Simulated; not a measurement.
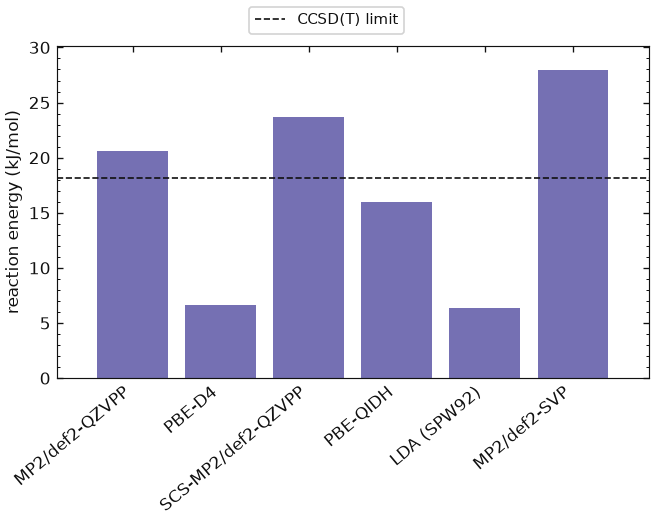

Electronic reaction energy of Si₂PNH₆ ([SiH3]N1[SiH2]P1) + CH₄S (CS) → CH₆SSi (CS[SiH3]) + SiPNH₄ (N1[SiH2]P1) (SMILES in brackets) at several levels (functionals in def2-TZVPP unless a basis is named), isolated molecules at PBE0-D4 triple-zeta geometries, minima by their frequencies, no zero-point or thermal terms. The line is frozen-core CCSD(T) at the basis limit (MP2 extrapolated from triple and quadruple zeta, plus CCSD(T) less MP2 in a smaller set). PBE-QIDH holds a correlation term that converges slowly with the basis, so part of the distance to the limit is basis error. No dispersion term is added to PBE-QIDH. The distance of MP2/def2-QZVPP, SCS-MP2/def2-QZVPP and MP2/def2-SVP to the limit includes basis error.

Q: What do zero-point energy and temperature add?

A: Zero-point change 5.0 kJ/mol; at 298.15 K and 1 bar the CCSD(T) limit plus thermal terms gives an enthalpy of reaction of 22.2 and a free energy of 23.6 kJ/mol (harmonic PBE0-D4 modes, ideal gas).

Q: Which level comes closest to the line (CCSD(T) limit), and which misses most?

A: Closest PBE-QIDH (15.9 kJ/mol), against 18.1 kJ/mol; farthest LDA (SPW92) (6.3 kJ/mol).
